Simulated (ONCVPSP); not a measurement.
Lr: pseudopotential generation

- system: lawrencium (Lr, Z = 103), core [Xe] 4f14 5d10, reference valence 5f14 6s2 6p6 7s2 7p0.5 (an ion of charge +0.5), valence charge 25.
- method: ONCV potential, LDA (Perdew-Zunger), scalar-relativistic, made with ONCVPSP 4.0.1

## Input
```
# ATOM AND REFERENCE CONFIGURATION
# atsym  z   nc   nv     iexc    psfile
  Lr 103.00   13    5        3      upf
#
#   n    l    f
    1    0    2.00
    2    0    2.00
    2    1    6.00
    3    0    2.00
    3    1    6.00
    3    2   10.00
    4    0    2.00
    4    1    6.00
    4    2   10.00
    4    3   14.00
    5    0    2.00
    5    1    6.00
    5    2   10.00
    5    3   14.00
    6    0    2.00
    6    1    6.00
    7    0    2.00
    7    1    0.50
#
# PSEUDOPOTENTIAL AND OPTIMIZATION
# lmax
    3
#
#   l,   rc,      ep,       ncon, nbas, qcut
    0    2.25    0.00    4    7    4.00
    1    2.00    0.00    4    8    7.50
    2    2.10    0.08    4    9    4.80
    3    1.00    0.00    5    8   10.40
#
# LOCAL POTENTIAL
# lloc, lpopt,  rc(5),   dvloc0
    4    4    0.75   -1.00
#
# VANDERBILT-KLEINMAN-BYLANDER PROJECTORs
# l, nproj, debl
    0    2    3.50
    1    2    0.70
    2    2    3.50
    3    2    0.90
#
# MODEL CORE CHARGE
# icmod, fcfact, rcfact
    0    0.00    0.00
#
# LOG DERIVATIVE ANALYSIS
# epsh1, epsh2, depsh
   -4.00    5.00    0.02
#
# OUTPUT GRID
# rlmax, drl
    6.00    0.01
#
# TEST CONFIGURATIONS
# ncnf
    4
# nvcnf
#   n    l    f
    5
    5    3   14.00
    6    0    2.00
    6    1    6.00
    7    0    2.00
    7    1    1.00
#
    5
    5    3   14.00
    6    0    2.00
    6    1    6.00
    7    0    2.00
    7    1    0.00
#
    5
    5    3   14.00
    6    0    2.00
    6    1    6.00
    7    0    1.00
    7    1    0.00
#
    6
    5    3   14.00
    6    0    2.00
    6    1    6.00
    7    0    1.00
    7    1    0.00
    6    2    1.00
#
```

Launched with:
```bash
oncvpsp.x < Lr.dat > Lr.out
```

## Log (extracts)
```
ONCVPSP  (Optimized Norm-Conservinng Vanderbilt PSeudopotential)
scalar-relativistic version 4.0.1

#   n    l    f        energy (Ha)
    1    0    2.00    -5.6683454E+03
    2    0    2.00    -1.1092443E+03
    2    1    6.00    -8.7563165E+02
    3    0    2.00    -2.8982993E+02
    3    1    6.00    -2.2669921E+02
    3    2   10.00    -1.8198483E+02
    4    0    2.00    -7.8596246E+01
    4    1    6.00    -5.8119292E+01
    4    2   10.00    -4.1089413E+01
    4    3   14.00    -2.4189554E+01
    5    0    2.00    -1.8562944E+01
    5    1    6.00    -1.1920417E+01
    5    2   10.00    -5.9947550E+00
    5    3   14.00    -6.2526214E-01
    6    0    2.00    -2.8127416E+00
    6    1    6.00    -1.2919953E+00
    7    0    2.00    -3.3729055E-01
    7    1    0.50    -1.4558254E-01

Reference configufation results
  iterations    32
  all-electron total energy (Ha)   -3.75311085D+04

Begin loop to  construct optimized pseudo wave functions
and semi-local pseudopoentials for all angular momenta

Calculating optimized projector #   1

 for l=   0

    Fraction of norm inside rc  0.989882
    Optimizing pswf for qcut=   4.00 a_B^-1,  ecut=   8.01 Ha
    Residual kinetic energy error=  5.07D-05 Ha

    Energy error per electron        Cutoff
         Ha          eV             Ha
         0.01000     0.27211        4.11
         0.00100     0.02721        5.34
         0.00010     0.00272        7.12
         0.00001     0.00027       23.30

Calculating optimized projector #   2

 for l=   0

    Fraction of norm inside rc  0.166913
    Optimizing pswf for qcut=   4.00 a_B^-1,  ecut=   8.01 Ha
    Residual kinetic energy error=  7.04D-04 Ha

    Energy error per electron        Cutoff
         Ha          eV             Ha
         0.01000     0.27211        3.43
         0.00100     0.02721        6.35
         0.00010     0.00272       27.26
         0.00001     0.00027       34.50

Calculating optimized projector #   1

 for l=   1

    Fraction of norm inside rc  0.846696
    Optimizing pswf for qcut=   7.51 a_B^-1,  ecut=  28.17 Ha
    Residual kinetic energy error=  1.26D-07 Ha

    Energy error per electron        Cutoff
         Ha          eV             Ha
         0.01000     0.27211       12.08
         0.00100     0.02721       17.38
         0.00010     0.00272       21.15
         0.00001     0.00027       23.86

Calculating optimized projector #   2

 for l=   1

    Fraction of norm inside rc  0.034120
    Optimizing pswf for qcut=   7.51 a_B^-1,  ecut=  28.17 Ha
    Residual kinetic energy error=  4.61D-08 Ha

    Energy error per electron        Cutoff
         Ha          eV             Ha
         0.01000     0.27211        4.15
         0.00100     0.02721       13.27
         0.00010     0.00272       18.55
         0.00001     0.00027       22.21

WARNING wellstate: moderately localized bound state found for n= 6 l=  2
WARNING scattering state with energy  0.05000000
WARNING will be used for the first projector

   Wellstate for l =  2  n =  7
     eigenvalue =   0.0500
     asymptotic potential =   0.5500
     half-point radius = 12.1816

   Wellstate for l =  2  n =  9
     eigenvalue =   3.5500
     asymptotic potential =   4.0500
     half-point radius =  4.1417

Calculating optimized projector #   1

 for l=   2

    Fraction of norm inside rc  0.085201
    Optimizing pswf for qcut=   4.79 a_B^-1,  ecut=  11.47 Ha
    Residual kinetic energy error=  3.38D-06 Ha

    Energy error per electron        Cutoff
         Ha          eV             Ha
         0.01000     0.27211        4.33
         0.00100     0.02721        6.49
         0.00010     0.00272        8.30
         0.00001     0.00027        9.88

Calculating optimized projector #   2

 for l=   2

    Fraction of norm inside rc  0.098616
    Optimizing pswf for qcut=   4.79 a_B^-1,  ecut=  11.47 Ha
    Residual kinetic energy error=  2.18D-04 Ha

    Energy error per electron        Cutoff
         Ha          eV             Ha
         0.01000     0.27211        7.72
         0.00100     0.02721        9.14
         0.00010     0.00272       24.75
         0.00001     0.00027       79.69

   Wellstate for l =  3  n =  6
     eigenvalue =   0.2747
     asymptotic potential =   0.7747
     half-point radius =  7.0553

Calculating optimized projector #   1

 for l=   3

    Fraction of norm inside rc  0.595242
    Optimizing pswf for qcut=  10.39 a_B^-1,  ecut=  53.99 Ha
    Residual kinetic energy error=  1.38D-01 Ha

    Energy error per electron        Cutoff
         Ha          eV             Ha
         0.01000     0.27211      190.62
         0.00100     0.02721      242.88
         0.00010     0.00272      270.62
         0.00001     0.00027      297.99

Calculating optimized projector #   2

 for l=   3

    Fraction of norm inside rc  0.011360
    Optimizing pswf for qcut=  10.39 a_B^-1,  ecut=  53.99 Ha
    Residual kinetic energy error=  3.05D-03 Ha

    Energy error per electron        Cutoff
         Ha          eV             Ha
         0.01000     0.27211       44.04
         0.00100     0.02721       62.90
         0.00010     0.00272      268.67
         0.00001     0.00027      325.75

Construct Vanderbilt / Kleinmman-Bylander projectors

B matrix Hermiticity error, ll=   0
   1   2    3.7767E-04

  Orthonormal projector coefficients  2.5949E+01  2.0630E+00

B matrix Hermiticity error, ll=   1
   1   2    9.0470E-05

  Orthonormal projector coefficients  1.7948E+01  1.1361E+00

B matrix Hermiticity error, ll=   2
   1   2   -1.2109E-04

  Orthonormal projector coefficients  1.2240E+01  9.1912E-01

B matrix Hermiticity error, ll=   3
   1   2    9.2046E-05

  Orthonormal projector coefficients -1.8289E+02  1.8328E+01

Pseudoatom total energy -228.332188

Diagnostic tests using Vanderbilt-Kleinman-Bylander pseudopotentials
  1 or more projectors used as specified by nproj input data

   l    rcore       rmatch      e in        delta e   norm test  slope test

   0   2.2507576   2.3190955  -2.8127416   0.0000016   1.0002468   1.0002261
   0   2.2507576   2.3190955  -0.3372905   0.0000007   1.0000286   1.0000220

   1   2.0089406   2.0699364  -1.2919953  -0.0000009   1.0001412   1.0001497
   1   2.0089406   2.0699364  -0.1455825   0.0000020   1.0000448   1.0000378

   2   2.1074192   2.1714051   0.0500000  -0.0000011   0.9999663   0.9999663
   2   2.1074192   2.1714051   3.5500000   0.0000952   1.0002253   1.0002253

   3   1.0036940   1.0341683  -0.6252621  -0.0000296   1.0003493   1.0002111
   3   1.0036940   1.0341683   0.2747379  -0.0001907   1.0007432   1.0007432

 Testing for bound ghosts
   n   l    E NL Schr. Eq   E Basis Diag.   E Cutoff

       0                      -12.661636     37.91  WARNING - GHOST(-)
   1   0       -2.812740       -2.812394     37.91
   2   0       -0.337290       -0.330420     37.91

       1                       -8.247134     75.23  WARNING - GHOST(-)
   2   1       -1.291996       -1.291970     75.23
   3   1       -0.145581       -0.060173     75.23

   3   2       -0.207101       -0.199139     99.83

   4   3       -0.625292       -0.615933    385.51

 Testing for highly-localized positive-energy ghosts
       l    <radius>/rc     E Basis Diag.   E Cutoff

       2        0.258761        0.744982     99.83  WARNING - GHOST(+)

       3        0.483380        5.672936    385.51  WARNING - GHOST(+)

Test configuration 0

   n   l     f        eae           eps        diff
   1   0  2.0000-5668.34538195
   2   0  2.0000-1109.24434385
   2   1  6.0000 -875.63164855
   3   0  2.0000 -289.82992715
   3   1  6.0000 -226.69920514
   3   2 10.0000 -181.98483300
   4   0  2.0000  -78.59624638
   4   1  6.0000  -58.11929194
   4   2 10.0000  -41.08941295
   4   3 14.0000  -24.18955370
   5   0  2.0000  -18.56294367
   5   1  6.0000  -11.92041693
   5   2 10.0000   -5.99475503
   5   3 14.0000   -0.62526214   -0.62529174   -2.96D-05
   6   0  2.0000   -2.81274158   -2.81273995    1.63D-06
   6   1  6.0000   -1.29199526   -1.29199615   -8.92D-07
   7   0  2.0000   -0.33729055   -0.33728980    7.43D-07
   7   1  0.5000   -0.14558254   -0.14558059    1.95D-06

    Total energies and differences
      AE_ref= -3.75311085D+04  AE_tst= -3.75311085D+04  dif=  0.00D+00
      PS_ref= -2.28332188D+02  PS_tst= -2.28332188D+02  dif= -1.36D-12
      PSP excitation error=  1.36D-12

Test configuration 1

   n   l     f        eae           eps        diff
   1   0  2.0000-5668.25146955
   2   0  2.0000-1109.15052853
   2   1  6.0000 -875.53782481
   3   0  2.0000 -289.73620924
   3   1  6.0000 -226.60548813
   3   2 10.0000 -181.89111487
   4   0  2.0000  -78.50254427
   4   1  6.0000  -58.02559011
   4   2 10.0000  -40.99571277
   4   3 14.0000  -24.09586036
   5   0  2.0000  -18.46925954
   5   1  6.0000  -11.82672612
   5   2 10.0000   -5.90105292
   5   3 14.0000   -0.53159673   -0.53169137   -9.46D-05
   6   0  2.0000   -2.71906992   -2.71914114   -7.12D-05
   6   1  6.0000   -1.19844942   -1.19840257    4.69D-05
   7   0  2.0000   -0.25043135   -0.25043904   -7.68D-06
   7   1  1.0000   -0.07323270   -0.07322914    3.56D-06

    Total energies and differences
      AE_ref= -3.75311085D+04  AE_tst= -3.75311628D+04  dif= -5.43D-02
      PS_ref= -2.28332188D+02  PS_tst= -2.28386559D+02  dif= -5.44D-02
      PSP excitation error=  3.15D-05

Test configuration 2

   n   l     f        eae           eps        diff
   1   0  2.0000-5668.45247107
   2   0  2.0000-1109.35124086
   2   1  6.0000 -875.73855876
   3   0  2.0000 -289.93663846
   3   1  6.0000 -226.80591438
   3   2 10.0000 -182.09154468
   4   0  2.0000  -78.70293089
   4   1  6.0000  -58.22597581
   4   2 10.0000  -41.19609355
   4   3 14.0000  -24.29622086
   5   0  2.0000  -18.66959135
   5   1  6.0000  -12.02707661
   5   2 10.0000   -6.10143529
   5   3 14.0000   -0.73186485   -0.73180644    5.84D-05
   6   0  2.0000   -2.91936906   -2.91926020    1.09D-04
   6   1  6.0000   -1.39832856   -1.39840194   -7.34D-05
   7   0  2.0000   -0.43292686   -0.43291435    1.25D-05

    Total energies and differences
      AE_ref= -3.75311085D+04  AE_tst= -3.75310164D+04  dif=  9.21D-02
      PS_ref= -2.28332188D+02  PS_tst= -2.28240032D+02  dif=  9.22D-02
      PSP excitation error= -6.37D-05

Test configuration 3

   n   l     f        eae           eps        diff
   1   0  2.0000-5668.76970924
   2   0  2.0000-1109.66717689
   2   1  6.0000 -876.05447520
   3   0  2.0000 -290.25152184
   3   1  6.0000 -227.12077593
   3   2 10.0000 -182.40643118
   4   0  2.0000  -79.01787588
   4   1  6.0000  -58.54093112
   4   2 10.0000  -41.51103307
   4   3 14.0000  -24.61105704
   5   0  2.0000  -18.98442170
   5   1  6.0000  -12.34202464
   5   2 10.0000   -6.41656871
   5   3 14.0000   -1.04646151   -1.04710533   -6.44D-04
   6   0  2.0000   -3.23479867   -3.23498605   -1.87D-04
   6   1  6.0000   -1.71018218   -1.70989485    2.87D-04
   7   0  1.0000   -0.68575085   -0.68576540   -1.46D-05

    Total energies and differences
      AE_ref= -3.75311085D+04  AE_tst= -3.75304588D+04  dif=  6.50D-01
      PS_ref= -2.28332188D+02  PS_tst= -2.27682093D+02  dif=  6.50D-01
      PSP excitation error= -4.02D-04

Test configuration 4

   n   l     f        eae           eps        diff
   1   0  2.0000-5668.41179949
   2   0  2.0000-1109.30834033
   2   1  6.0000 -875.69562662
   3   0  2.0000 -289.89441087
   3   1  6.0000 -226.76370831
   3   2 10.0000 -182.04911505
   4   0  2.0000  -78.66077385
   4   1  6.0000  -58.18378742
   4   2 10.0000  -41.15384524
   4   3 14.0000  -24.25406293
   5   0  2.0000  -18.62697773
   5   1  6.0000  -11.98418143
   5   2 10.0000   -6.05794030
   5   3 14.0000   -0.68791000   -0.68972195   -1.81D-03
   6   0  2.0000   -2.87381973   -2.87645702   -2.64D-03
   6   1  6.0000   -1.35637530   -1.35585488    5.20D-04
   7   0  1.0000   -0.41484877   -0.41507615   -2.27D-04
   6   2  1.0000   -0.28145466   -0.28126648    1.88D-04

    Total energies and differences
      AE_ref= -3.75311085D+04  AE_tst= -3.75308865D+04  dif=  2.22D-01
      PS_ref= -2.28332188D+02  PS_tst= -2.28109853D+02  dif=  2.22D-01
      PSP excitation error= -4.14D-04
```

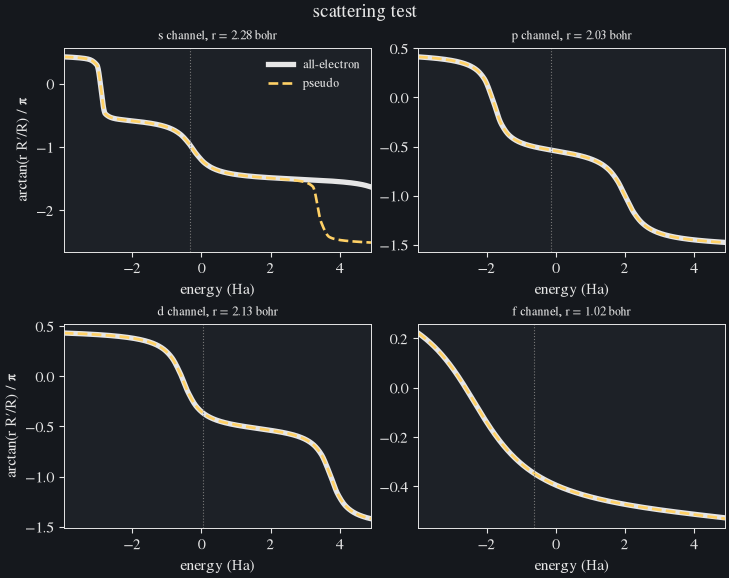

Unwrapped phase arctan(r R′/R) in units of π against energy, all-electron (solid) and pseudo (dashed); the pseudo phase is matched to the all-electron one at the reference energy. Here R(r) is the radial function. A near-vertical step is a level narrower than the spacing of the points behind the curves. The dotted line marks the reference energy of the channel.

- Range over which the phases agree within 0.05 rad: s: up to about 2.6 Ha; p: over the whole range drawn; d: up to about 0.7 Ha; f: over the whole range drawn.
- First channel to depart above its reference energy: the d channel: its phase error passes 0.05 rad 0.7 Ha above its reference energy, against 2.9 Ha for s.
- Ghost states: Going away from the reference energies, the phases part by more than π/2 in: s at about 3.4 Ha (above its reference energy, pseudo phase lower). Such a step is either a state that only one of the two atoms has or an ordinary level shifted in energy. The separate test gives: GHOST(-) flagged for s at -344.5 eV, p at -224.4 eV; GHOST(+) flagged for d at 20.3 eV, f at 154.4 eV. The bound ghosts lie below the range of the plot.

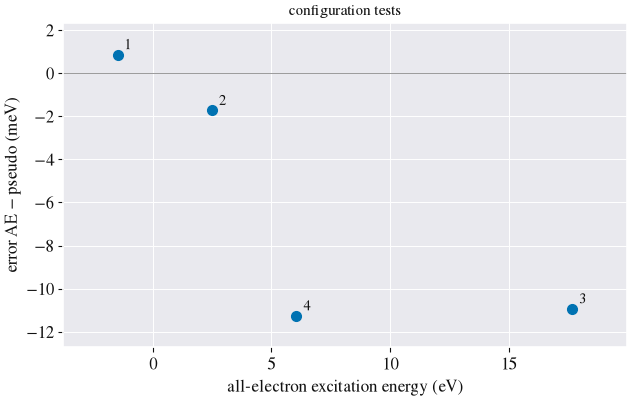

Errors, all-electron minus pseudo, of the energies of valence configurations relative to the unpolarised reference 5f14 6s2 6p6 7s2 7p0.5. Points: 1 = 5f14 6s2 6p6 7s2 7p1; 2 = 5f14 6s2 6p6 7s2 7p0; 3 = 5f14 6s2 6p6 7s1 7p0; 4 = 5f14 6s2 6p6 6d1 7s1 7p0.

- Worst configuration: 5f14 6s2 6p6 6d1 7s1 7p0 (charge +1): the error is -11 meV on an all-electron energy of +6.04 eV relative to the reference, or 0.19 %.
- Configurations within 10 meV and within 50 meV: 2 and 4 of 4. The potential isn't sound: its ghost test gives GHOST(-) flagged for s at -344.5 eV, p at -224.4 eV; GHOST(+) flagged for d at 20.3 eV, f at 154.4 eV.

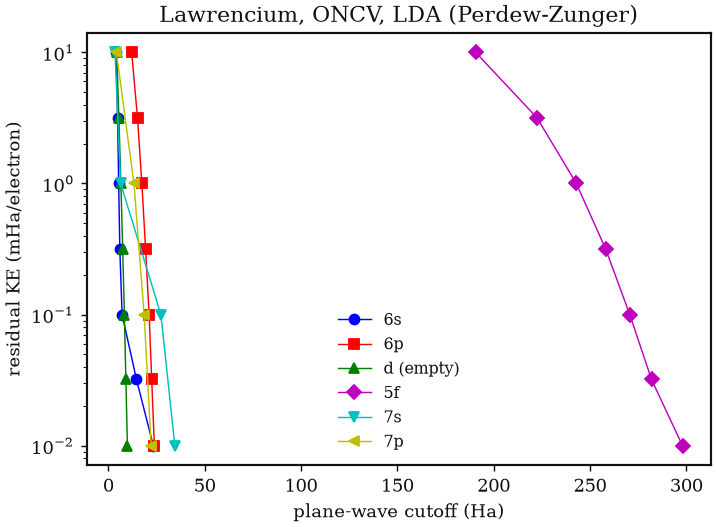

Residual kinetic energy of the pseudo-waves (the first of each channel, and further valence shells) beyond the plane-wave cutoff, as the generator prints it.

- Cutoffs for 1 mHa per electron: 5f: 243 Ha; 6p: 17 Ha; 7p: 13 Ha; d (empty): 6.5 Ha; 7s: 6.3 Ha; 6s: 5.3 Ha.
- Cutoffs for the occupied states: 243 Ha for 1 mHa and 271 Ha for 0.1 mHa per electron. The first is set by 5f.
- Hardest wave at 1 mHa per electron: 5f, with rc = 1.00 bohr and qcut = 10.4 1/bohr. The optimisation minimises, but can't always remove, the kinetic energy above qcut²/2 = 54.1 Ha, and a larger rc would as a rule soften the wave at some cost in transferability.

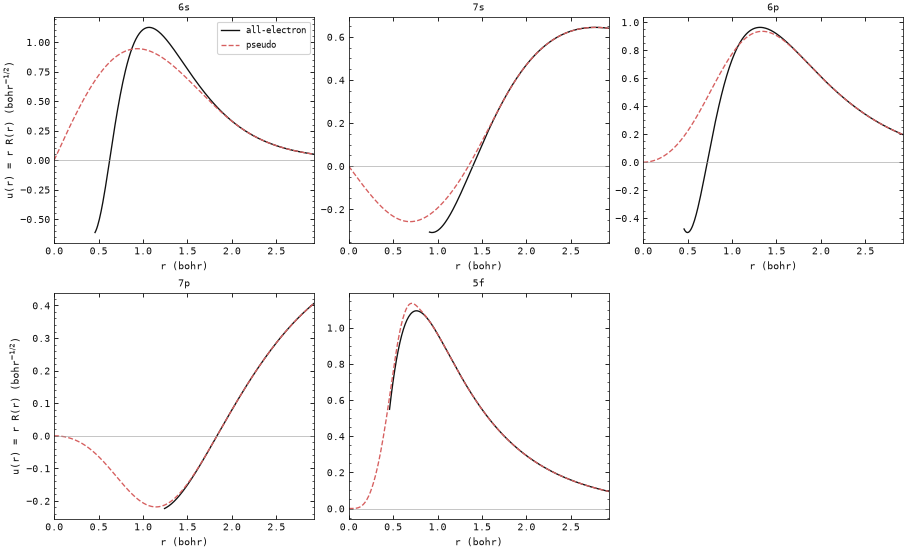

Pseudo-waves (dashed) against the all-electron radial functions (solid). The innermost oscillations of some all-electron curves aren't drawn. Reference configuration 5f14 6s2 6p6 7s2 7p0.5.

- Matching radii: 6s at 2.25 bohr; 7s at 2.25 bohr; 6p at 2.00 bohr; 7p at 2.00 bohr; 5f at 1.00 bohr. The curves merge smoothly, so the plot gives these only roughly.
- Nodes of the pseudo-waves: 6s has no node; 7s has a node at about 1.3 bohr; 6p has no node; 7p has a node at about 1.8 bohr; 5f has no node. A node in 7s and 7p is expected, since a lower shell of the same l is also in the valence and the two must stay orthogonal.

## Key numbers

- outcome: generated, with a ghost state
- cutoffs needed: 243 Ha and 271 Ha (the cutoffs at which the residual kinetic energy of the hardest occupied pseudo-wave falls to 1 and 0.1 mHa per electron)
- ghost test: GHOST(-) flagged for s at -344.5 eV, p at -224.4 eV; GHOST(+) flagged for d at 20.3 eV, f at 154.4 eV
- largest excitation error: -11 meV (all-electron minus pseudo) for 5f14 6s2 6p6 6d1 7s1 7p0, out of 4 test configurations
- range over which the phases arctan(r R′/R) at the test radius agree within 0.05 rad (a looser test near the poles than one of phase shifts): s: up to about 2.6 Ha; p: over the whole range computed; d: up to about 0.7 Ha; f: over the whole range computed
- hardware: 1 CPU thread, shared host
- wall time: 7.5 s

## Notes

The potential has a bound ghost state, so it can't be used as it stands. The scattering phases part by more than π/2 and stay apart in s from about 3.4 Ha: a level there is either far displaced or one that only the pseudo-atom has. Warnings of the program, in the generation or the tests: wellstate: moderately localized bound state found for n= 6 l= 2.
